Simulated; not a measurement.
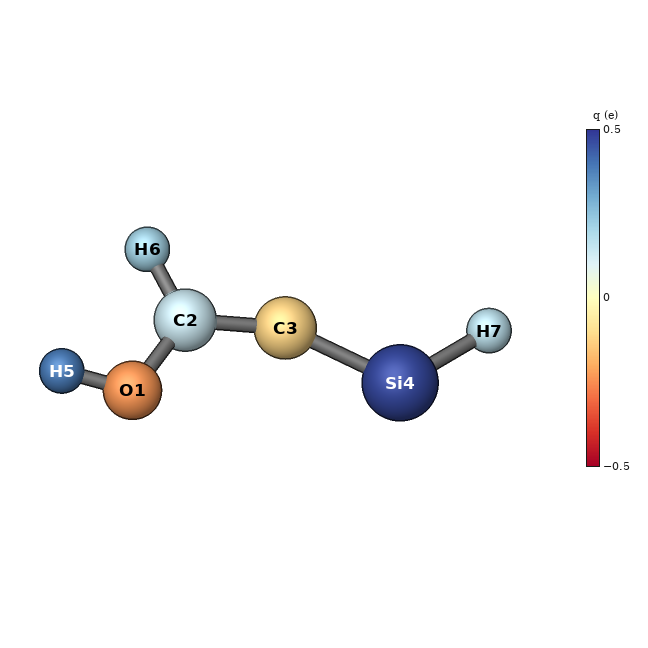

Atoms are coloured by their Mulliken charges. State: charge +1, singlet. The computed structure is the end point of a PBE0-D4/def2-TZVP optimisation. No frequency run is at hand to confirm it as a minimum. Level of theory: RKS PBE0-D4/def2-TZVP.

**Which atom carries the highest charge (most positive or least negative)?**

Si4 (0.47 e).

**And the lowest?**

O1 (−0.23 e).

Give the Mulliken charges atom by atom.

| atom | value (e) |
| --- | --- |
| O1 | −0.23 |
| C2 | 0.14 |
| C3 | −0.12 |
| Si4 | 0.47 |
| H5 | 0.38 |
| H6 | 0.21 |
| H7 | 0.16 |

Mulliken values depend strongly on the basis set and can even reverse the polarity of a bond.

Time and hardware: the PBE0-D4/def2-TZVP run behind this (7 atoms in its input) took 19 s of wall time on 2 threads of Arm Neoverse V1. The host was shared, so the time is rough. The program was a development build.
